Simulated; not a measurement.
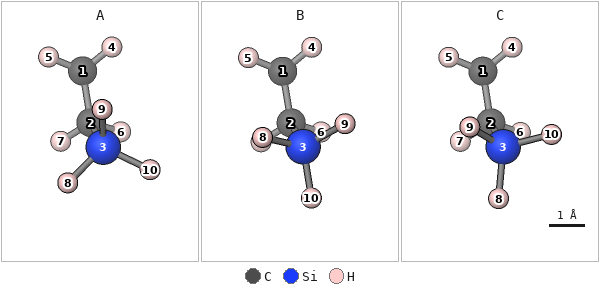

3 geometries from a converged minimum-energy path of C2H7Si (multiplicity 2), shuffled. The picture is a ball-and-stick view, seen from a free direction.

The calculation used UHF/cc-pVDZ. Settings: 7 movable images; climbing image; force threshold 0.03 eV/Å; iteration limit 60; starting path through a guess of the saddle point.

### Which frame is the top of the path?

A. In order along the path, whose images run from 0 to 8: B (image 0, 0.00 kcal/mol), A (image 4, +2.19 kcal/mol), C (image 7, +0.32 kcal/mol). The motion is a rotation about the C2–Si3 bond by about 120°. No bond forms or breaks between the ends.

Of two timed runs behind this, the shorter took 1.7 min of wall time and the longer 1.9 min, on one thread of Intel Xeon Platinum 8488C (Sapphire Rapids). The hosts were shared, so the times are rough. The program was a development build.
